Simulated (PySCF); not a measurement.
# CBrF$_{3}$, SMILES `FC(F)(F)Br`: electronic structure

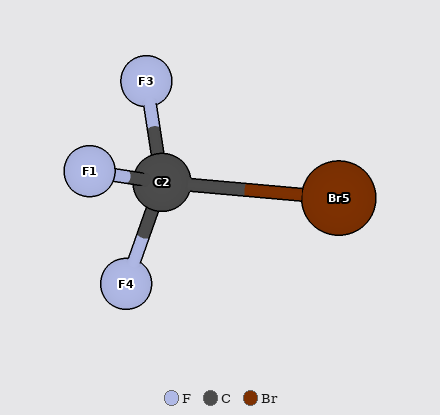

The molecule, with its atoms numbered as below. No frequency check shows the geometry to be a minimum.

Coordinates in Å:

```
F1      -1.2712   -1.2113   -0.2587
C2      -0.8186   -0.0000    0.0000
F3      -1.2712    0.3816    1.1783
F4      -1.2712    0.8297   -0.9197
Br5      1.1210    0.0000    0.0000
```

Part 1: Bonding charge

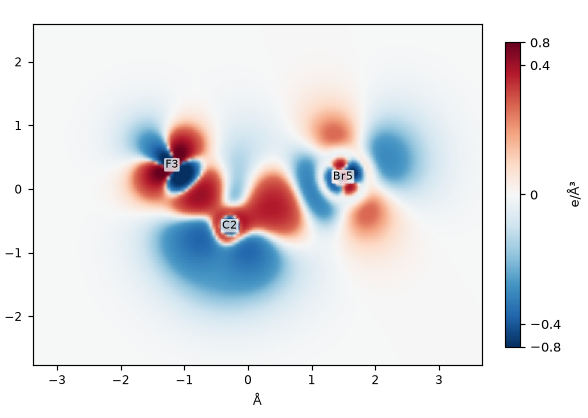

Deformation density (molecule less spherical, spin-averaged free atoms) in the plane of C2, F3 and Br5; colour scale in e/Å³, logarithmic beyond ±0.1; red: gain, blue: loss.

Method: ωB97X/def2-TZVP; geometry: GFN2-xTB; program: PySCF.

> How much density has each bond in this plane gained at its critical point, relative to the free atoms?

C2–Br5: +0.26 e/Å³ at the bond critical point (bond length 1.94 Å, Mayer order 1.1). C2–F3: +0.23 e/Å³ at the bond critical point (bond length 1.32 Å, Mayer order 1.2). In all, 1.1 electrons gather in the regions of gain relative to the promolecule.

Part 2: Bond critical points

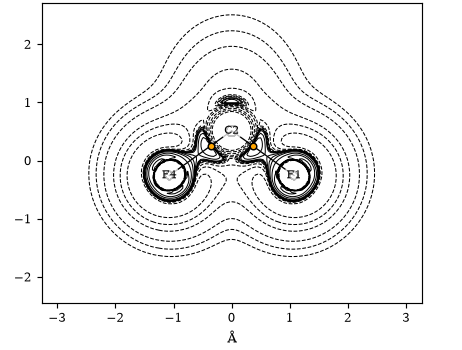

Negative Laplacian of the density (−∇²ρ) in the plane of F1, C2 and F4 (solid lines positive, dashed lines negative, contours at ±0.02 to ±8 a.u.), with bond paths and bond critical points (dots).

> Sort the bonds in the plane by the sign of ∇²ρ at their critical points.

Concentrated (∇²ρ < 0): F1–C2 and C2–F4 (−0.48 a.u.). At none is it depleted.

> Where along F1–C2 does the critical point lie?

0.87 Å from F1 and 0.45 Å from C2.

Part 3: Electrostatic potential

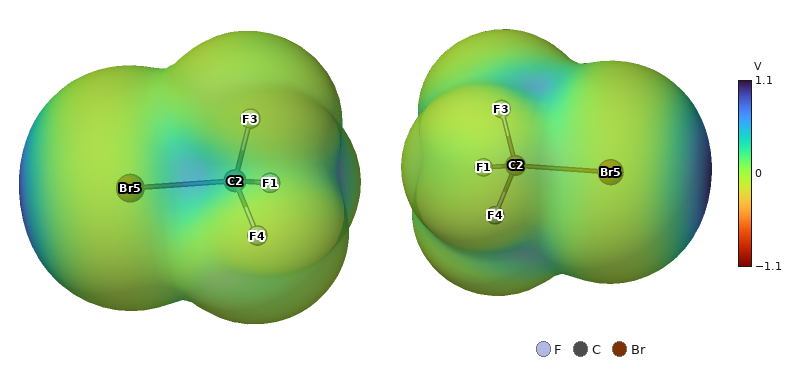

Electrostatic potential on the surface of electron density 0.001 a.u. (back view left, front view right).

> Where are the extremes of the potential on the surface?

Highest: 1.03 V, 2.0 Å from Br5. Further maxima include 0.70 V, over the middle of F1, C2, F3 and F4, about 1.9 Å from them; 0.59 V, near F3 (1.89 Å), F1 (1.92 Å) and C2 (2.00 Å). Lowest: −0.10 V, 1.6 Å from F3, and at like points elsewhere. Further minima include −0.08 V, 2.2 Å from Br5. The surface is sampled at points, so like sites can differ by a few per cent and only the strongest of them is named.

> Does Br5 carry a σ-hole?

Yes: a local maximum of +1.03 V lies on the extension of the C2–Br5 bond.

Part 4: In an electric field

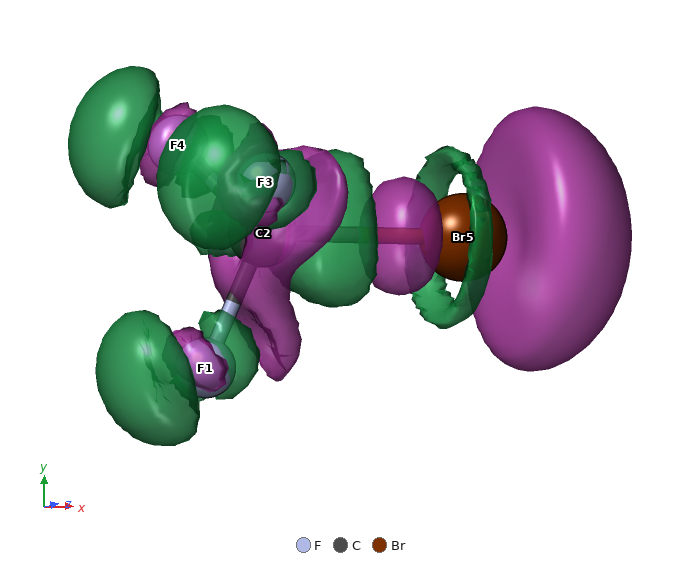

Change of the electron density in a uniform field of 0.21 V/Å, surfaces at ±0.002 e/Å³ (green: gain, purple: loss).

Method: ωB97X/def2-TZVP; geometry: GFN2-xTB; program: PySCF. A basis without diffuse functions makes polarisabilities too small.

> Along which Cartesian direction does the field point?

Along +x: electrons gather on the −x side, against the field.

> How large is the response?

The induced dipole is 0.43 D (along the field); α along this axis, from the fields in both directions, is 42 bohr³ (6.3 Å³).

> Which atoms gain and lose the most charge?

Electrons gather most on F1, F3 and F4 alike (Hirshfeld charge changes by −0.005 e) and leave Br5 most (+0.022 e); 0.040 electrons are displaced in all.

The PySCF runs shown took 14 s and 28 s on 1 thread of Intel(R) Xeon(R) Platinum 8488C (Sapphire Rapids), on a shared host.
